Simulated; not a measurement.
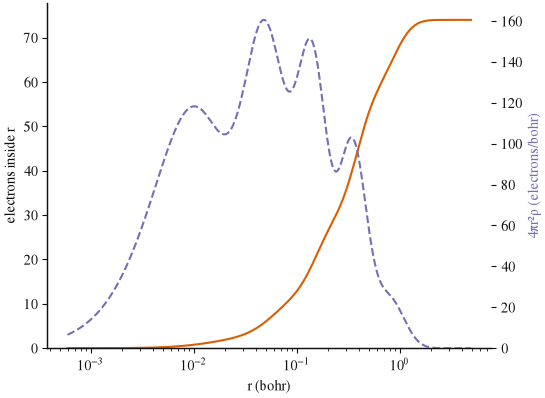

The Po¹⁰⁺ ion in the configuration [Xe] 4f14 5d6 (high spin). Level of theory: scalar-relativistic Kohn-Sham, r2SCAN, spin-polarised, spherical densities, finite nucleus. Computed with the in-house radial solver.

```
Z 84
configuration [Xe] 4f14 5d6 6s0 6p0
relativity scalar-relativistic
functional r2scan,r2scan
spin polarised
nucleus finite rms 5.5628 fm
c 137.035999084
```

The plot shows the number of electrons inside radius r (solid) and the radial density 4πr²ρ (dashed).

### Describe it and give its main numbers.

The count levels off at 74 electrons. Half of them lie within 0.316 bohr, 90 % within 0.917 bohr and 99 % within 1.52 bohr. The radial density has minima at 0.0199, 0.0852 and 0.241 bohr, where the count stands at 1.9, 10.9 and 30.0; these part the shells that the density resolves.

Run time: the run behind this took 0.27 s of wall time on one thread (processor not recorded).
